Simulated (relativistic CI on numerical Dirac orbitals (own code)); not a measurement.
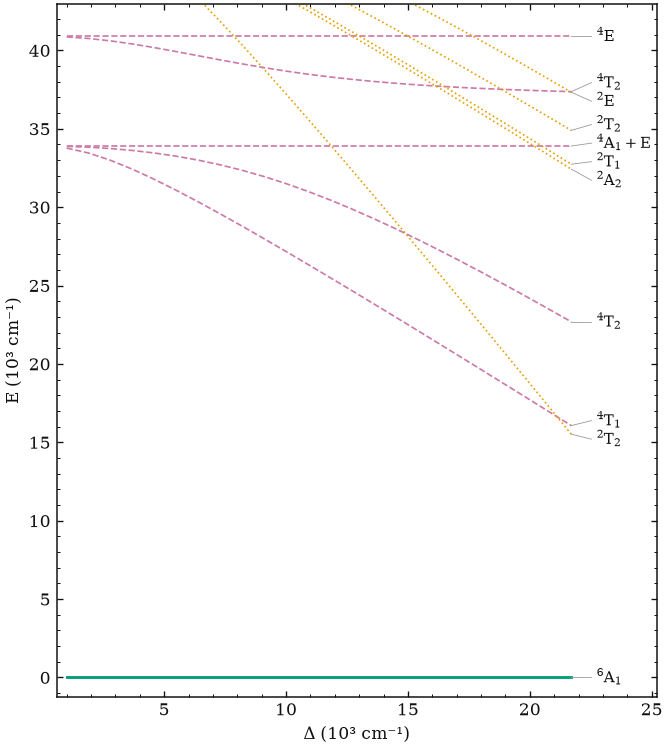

Energies of the terms of d⁵ in a tetrahedral field as Δ is swept, with B = 1,000 cm⁻¹, C = 4,780 cm⁻¹. Parametric ligand-field model of a d shell (Racah B and C, crystal field, no spin-orbit coupling), computed by exact diagonalisation. Parity subscripts are left off.

Describe the ground state along the sweep.

The ground term is ⁶A₁ over the whole range.
